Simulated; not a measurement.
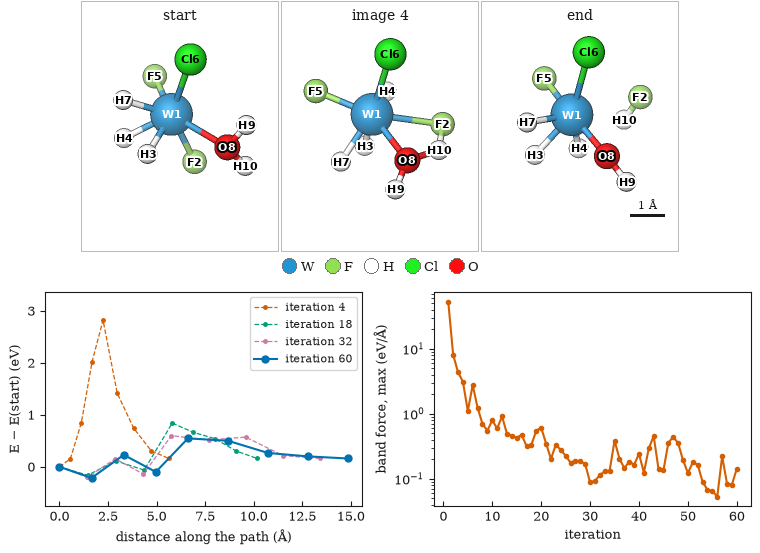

A nudged-elastic-band calculation for WH5OClF2. Images are numbered from 0 (start) to 8 (end). The plot follows the band through its iterations. A ball-and-stick model, seen from a free direction.

The calculation used RKS PBE/def2-SVP. Set-up: 7 movable images; climbing image; force threshold 0.03 eV/Å; iteration limit 60; starting path through a guess of the saddle point.

> Judge this run.

The result isn't final. The band hadn't converged when the run stopped after 60 iterations. The largest component of the band force went from 53 to 0.14 eV/Å. The barrier read from it is provisional, though the highest image hardly moved in the last two iterations. The first iteration put the highest image at 11.81 eV. Relative to the start the highest point is image 4 at +0.55 eV and the end lies at +0.16 eV, but the profile dips to −0.21 eV at image 1 on the way, so there may be more than one step; on an unconverged band the side maxima are provisional.

Cost: the PBE/def2-SVP path search behind this (10 atoms in its input) lasted 11 min of wall time on 4 threads of Arm Neoverse V2, with a peak memory of 0.19 GiB. The host was shared, so the time is rough. The program was a development build.
